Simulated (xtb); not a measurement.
CH₆NOSi: energy and gradient calculation

CH₆NOSi, multiplicity 2, SMILES CN([O])[SiH3], computed with GFN2-xTB (xtb 6.7.1).

The geometry was optimised with GFN2-xTB.

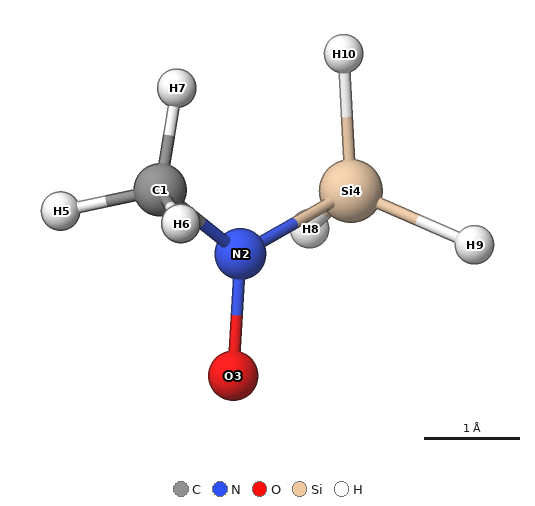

The structure (ball-and-stick view, seen at a tilt; atoms are numbered from 1 in the order of the input).

Input (coord)
```
$coord
     -0.446693461339      2.093533087167     -1.652924543949  c
     -0.909751950917     -0.236763786154     -0.338090900957  n
     -3.029079799685     -1.350454980441     -0.743645024563  o
      1.015217565933     -1.870583198983      1.812946552182  si
     -0.524474588629      1.776304762626     -3.692014621465  h
     -1.908736769440      3.471332404631     -1.174786039896  h
      1.401420894022      2.811855781659     -1.120702078209  h
      1.497097727712     -4.362130402519      0.731928722590  h
     -0.382234903228     -2.029906008551      4.185932338659  h
      3.287235285570     -0.303187659435      1.991355595608  h
$end
```

File .CHRG
```
0
```

File .UHF
```
1
```

Run as:
```bash
xtb --gfn 2 --grad --acc 100 -- coord > xtb.out 2> xtb.err
```

What the program printed
```
* xtb version 6.7.1
   ID    Z sym.   atoms
    1    6 c      1
    2    7 n      2
    3    8 o      3
    4   14 si     4
    5    1 h      5-10

           -------------------------------------------------
          |                Calculation Setup                |
           -------------------------------------------------

          program call               : xtb --gfn 2 --grad --acc 100 -- coord
          coordinate file            : coord
          omp threads                :                     1

           -------------------------------------------------
          |                 G F N 2 - x T B                 |
           -------------------------------------------------

      * Hamiltonian:
        H0-scaling (s, p, d)           1.850000    2.230000    2.230000
        zeta-weighting                 0.500000
      * Dispersion:
        s8                             2.700000
        a1                             0.520000
        a2                             5.000000
        s9                             5.000000
      * Repulsion:
        kExp                           1.500000    1.000000
        rExp                           1.000000
      * Coulomb:
        alpha                          2.000000
        third order                    shell-resolved
        anisotropic                    true
        a3                             3.000000
        a5                             4.000000
        cn-shift                       1.200000
        cn-exp                         4.000000
        max-rad                        5.000000

          ...................................................
          :                      SETUP                      :
          :.................................................:
          :  # basis functions                  28          :
          :  # atomic orbitals                  27          :
          :  # shells                           15          :
          :  # electrons                        25          :
          :  max. iterations                   250          :
          :  Hamiltonian                  GFN2-xTB          :
          :  restarted?                      false          :
          :  GBSA solvation                  false          :
          :  PC potential                    false          :
          :  electronic temp.          300.0000000     K    :
          :  accuracy                  100.0000000          :
          :  -> integral cutoff          0.2000000E+02      :
          :  -> integral neglect         0.1000000E-05      :
          :  -> SCF convergence          0.1000000E-03 Eh   :
          :  -> wf. convergence          0.1000000E-01 e    :
          :  Broyden damping             0.4000000          :
          :  net charge                          0          :
          :  unpaired electrons                  1          :
          ...................................................

 iter      E             dE          RMSdq      gap      omega  full diag
   1    -13.8321289 -0.138321E+02  0.586E+00    3.66       0.0  T
   2    -13.9512962 -0.119167E+00  0.340E+00    2.82       1.0  T
   3    -13.9577569 -0.646067E-02  0.226E+00    3.41       1.0  T
   4    -13.9582610 -0.504144E-03  0.799E-01    3.38       1.0  T
   5    -13.9583675 -0.106447E-03  0.455E-01    3.57       1.0  T
   6    -13.9590389 -0.671421E-03  0.114E-01    3.46       1.0  T
   7    -13.9590481 -0.918765E-05  0.499E-02    3.46       1.0  T
   8    -13.9590483 -0.193359E-06  0.174E-02    3.47       1.8  T

   *** convergence criteria satisfied after 8 iterations ***

         #    Occupation            Energy/Eh            Energy/eV
      -------------------------------------------------------------
         1        2.0000           -0.7499208             -20.4064
       ...           ...                  ...                  ...
         7        2.0000           -0.5271334             -14.3440
         8        2.0000           -0.4758409             -12.9483
         9        2.0000           -0.4747095             -12.9175
        10        2.0000           -0.4445410             -12.0966
        11        2.0000           -0.4401696             -11.9776
        12        2.0000           -0.3900796             -10.6146
        13        1.0000           -0.3316507              -9.0247 (HOMO)
        14                         -0.2042789              -5.5587 (LUMO)
        15                         -0.1830384              -4.9807
        16                         -0.1829220              -4.9776
        17                         -0.0793884              -2.1603
        18                         -0.0569879              -1.5507
       ...                                ...                  ...
        27                          0.6594058              17.9433
      -------------------------------------------------------------
                  HL-Gap            0.1273717 Eh            3.4660 eV
             Fermi-level           -0.3144150 Eh           -8.5557 eV

 SCC (total)                   0 d,  0 h,  0 min,  0.011 sec
 SCC setup                      ...        0 min,  0.000 sec (  1.412%)
 Dispersion                     ...        0 min,  0.000 sec (  0.767%)
 classical contributions        ...        0 min,  0.000 sec (  0.271%)
 integral evaluation            ...        0 min,  0.002 sec ( 15.102%)
 iterations                     ...        0 min,  0.005 sec ( 45.333%)
 molecular gradient             ...        0 min,  0.004 sec ( 34.458%)
 printout                       ...        0 min,  0.000 sec (  2.403%)

         :::::::::::::::::::::::::::::::::::::::::::::::::::::
         ::                     SUMMARY                     ::
         :::::::::::::::::::::::::::::::::::::::::::::::::::::
         :: total energy             -13.846269596119 Eh    ::
         :: gradient norm              0.000077362758 Eh/a0 ::
         :: HOMO-LUMO gap              3.465961243011 eV    ::
         ::.................................................::
         :: SCC energy               -13.959045288010 Eh    ::
         :: -> isotropic ES            0.044250265851 Eh    ::
         :: -> anisotropic ES         -0.000208392238 Eh    ::
         :: -> anisotropic XC          0.000935529563 Eh    ::
         :: -> dispersion             -0.005032533806 Eh    ::
         :: repulsion energy           0.112775691891 Eh    ::
         :: add. restraining           0.000000000000 Eh    ::
         :: total charge               0.000000000000 e     ::
         :::::::::::::::::::::::::::::::::::::::::::::::::::::

           -------------------------------------------------
          |                Property Printout                |
           -------------------------------------------------

    * Orbital Energies and Occupations

         #    Occupation            Energy/Eh            Energy/eV
      -------------------------------------------------------------
         1        2.0000           -0.7499208             -20.4064
         2        2.0000           -0.6838948             -18.6097
         3        2.0000           -0.6500234             -17.6880
         4        2.0000           -0.5806104             -15.7992
         5        2.0000           -0.5460366             -14.8584
         6        2.0000           -0.5377167             -14.6320
         7        2.0000           -0.5271334             -14.3440
         8        2.0000           -0.4758409             -12.9483
         9        2.0000           -0.4747095             -12.9175
        10        2.0000           -0.4445410             -12.0966
        11        2.0000           -0.4401696             -11.9776
        12        2.0000           -0.3900796             -10.6146
        13        1.0000           -0.3316507              -9.0247 (HOMO)
        14                         -0.2042789              -5.5587 (LUMO)
        15                         -0.1830384              -4.9807
        16                         -0.1829220              -4.9776
        17                         -0.0793884              -2.1603
        18                         -0.0569879              -1.5507
        19                          0.0525299               1.4294
        20                          0.1416620               3.8548
        21                          0.1578132               4.2943
        22                          0.1948440               5.3020
        23                          0.2773305               7.5465
        24                          0.3624985               9.8641
       ...                                ...                  ...
        27                          0.6594058              17.9433
      -------------------------------------------------------------
                  HL-Gap            0.1273717 Eh            3.4660 eV
             Fermi-level           -0.3144150 Eh           -8.5557 eV

     #   Z          covCN         q      C6AA      α(0)
     1   6 c        3.694    -0.054    21.729     6.669
     2   7 n        2.649     0.015    21.006     6.807
     3   8 o        0.973    -0.415    21.923     6.280
     4  14 si       3.636     0.474    98.288    19.016
     5   1 h        0.924     0.071     2.070     2.250
     6   1 h        0.924     0.071     2.070     2.250
     7   1 h        0.925     0.047     2.352     2.398
     8   1 h        0.919    -0.060     4.338     3.257
     9   1 h        0.919    -0.060     4.340     3.258
    10   1 h        0.918    -0.091     5.253     3.585

 Mol. C6AA /au·bohr⁶  :       1182.049402
 Mol. C8AA /au·bohr⁸  :      35032.304157
 Mol. α(0) /au        :         55.770215

Wiberg/Mayer (AO) data.
largest (>0.10) Wiberg bond orders for each atom

 ---------------------------------------------------------------------------
     #   Z sym  total        # sym  WBO       # sym  WBO       # sym  WBO
 ---------------------------------------------------------------------------
     1   6 c    3.978 --     2 n    1.024     7 h    0.986     6 h    0.962
                             5 h    0.962
     2   7 n    3.488 --     3 o    1.466     1 c    1.024     4 si   0.894
     3   8 o    1.681 --     2 n    1.466     4 si   0.107
     4  14 si   3.687 --     2 n    0.894     8 h    0.893     9 h    0.893
                            10 h    0.892     3 o    0.107
     5   1 h    0.994 --     1 c    0.962
     6   1 h    0.994 --     1 c    0.962
     7   1 h    0.998 --     1 c    0.986
     8   1 h    0.996 --     4 si   0.893
     9   1 h    0.996 --     4 si   0.893
    10   1 h    0.992 --     4 si   0.892
 ---------------------------------------------------------------------------

Topologies differ in total number of bonds
Writing topology from bond orders to xtbtopo.mol

molecular dipole:
                 x           y           z       tot (Debye)
 q only:        1.277       0.473       0.378
   full:        1.183       0.606       0.238       3.432
molecular quadrupole (traceless):
                xx          xy          yy          xz          yz          zz
 q only:       -4.874      -3.695       2.334      -0.656      -2.989       2.541
  q+dip:       -5.754      -3.960       2.647      -2.031      -2.021       3.107
   full:       -5.540      -4.254       2.474      -1.186      -2.719       3.066

           -------------------------------------------------
          | TOTAL ENERGY              -13.846269596119 Eh   |
          | GRADIENT NORM               0.000077362758 Eh/α |
          | HOMO-LUMO GAP               3.465961243011 eV   |
           -------------------------------------------------

------------------------------------------------------------------------
------------------------------------------------------------------------
 total:
 *  cpu-time:     0 d,  0 h,  0 min,  0.033 sec
 * ratio c/w:     0.980 speedup
 SCF:
 *  cpu-time:     0 d,  0 h,  0 min,  0.011 sec
 * ratio c/w:     0.985 speedup
```

Key numbers

| quantity | value |
| --- | --- |
| outcome | converged |
| electrons treated | 25 |
| total energy | −13.846270 hartree |
| dispersion energy | −0.005033 hartree |
| basis functions | 28 |
| largest force | 0.002 eV/Å |
| dipole moment | 3.43 D |
| hardware | 1 thread of Intel Xeon @ 2.50GHz (Skylake/Cascade Lake), 189 GiB of memory available, shared host |
| peak memory | 0.073 GiB |

Notes

Settings noted for this run: method = gfn2-xtb; task = gradient; x = {"accuracy": 100}; geo = {"prev": "A"}. These settings are looser than, or depart from, a standard set-up, so the numbers are not reference values for this system. Also noted for this run: no spin polarisation: high-spin states lie too high.
